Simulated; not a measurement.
**C$_{2}$H$_{5}$GaO (SMILES [GaH2][CH]1CO1): density, localisation and related maps**

| atom | x (Å) | y (Å) | z (Å) |
| --- | --- | --- | --- |
| Ga | -0.7515 | 1.1596 | -0.9010 |
| C | 0.4946 | -0.2543 | -0.3312 |
| C | 0.4069 | -0.8005 | 1.0371 |
| O | -0.1021 | -1.5355 | -0.0417 |
| H | -0.2788 | 2.3188 | -1.8479 |
| H | -2.2166 | 1.0832 | -0.3473 |
| H | 1.4751 | -0.3520 | -0.7976 |
| H | -0.3347 | -0.4146 | 1.7346 |
| H | 1.3072 | -1.2047 | 1.4950 |

Geometry: PBE0-D4/def2-TZVP.

Method: RKS PBE0-D4/def2-TZVPP.

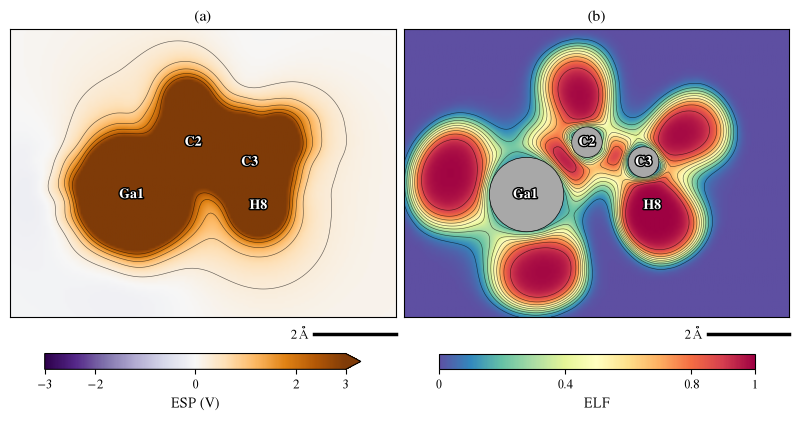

Figure 1. (a) molecular electrostatic potential; (b) ELF on the plane of atoms C2, C3 and H8. Grey discs cover the atomic cores in the ELF map.

Describe what can be read from this map.

Answer. The section cuts through Ga, C and H sites. C–C (1.48 Å): the ELF peaks at about 0.85 between the atoms, as expected for a shared electron pair. C–Ga (1.97 Å): the ELF peaks at about 0.95 in the valence shell of C, 0.7 Å from its nucleus, and is about 0.60 at the midpoint. C–H (1.09 Å): the ELF climbs to about 1 towards the hydrogen, as it does in any bond to H: an ordinary covalent bond to hydrogen. The potential has no marked negative region in this plane.

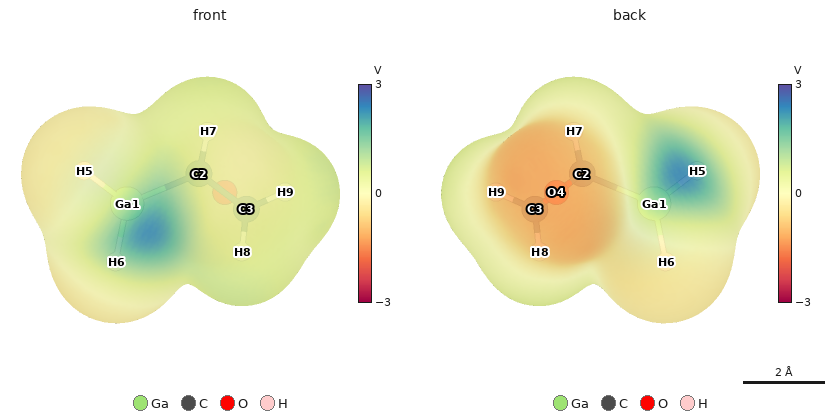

Figure 2. The electrostatic potential painted on the density surface at 0.001 e/bohr³, seen from the front and from behind; red is negative and blue positive.

Where is the surface potential most negative and most positive?

Answer. The most negative region (about −1.2 V) lies over O4, the most positive (about +2.3 V) over Ga1. O4 is a likely acceptor of a hydrogen bond.

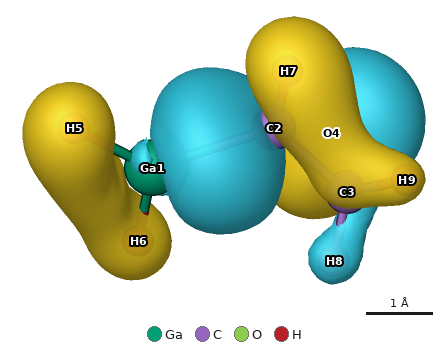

Figure 3. The HOMO at ±0.08 Å⁻³ᐟ² (yellow and cyan are the two phases), seen at a tilt.

What is the character of this orbital?

Answer. It lies mainly on O4 (about 45 %), C2 (about 20 %) and Ga1 (about 15 %). Its energy is −7.36 eV.

The PBE0-D4/def2-TZVPP single point behind this (9 atoms in its input) took 3.3 s (wall time) on 2 threads of Arm Neoverse V2. The command was `dft run in.yaml --threads 2 --pin off --events-out ev --progress --plain --max-ram 4352MiB`. The host was shared, and the program was a development build.
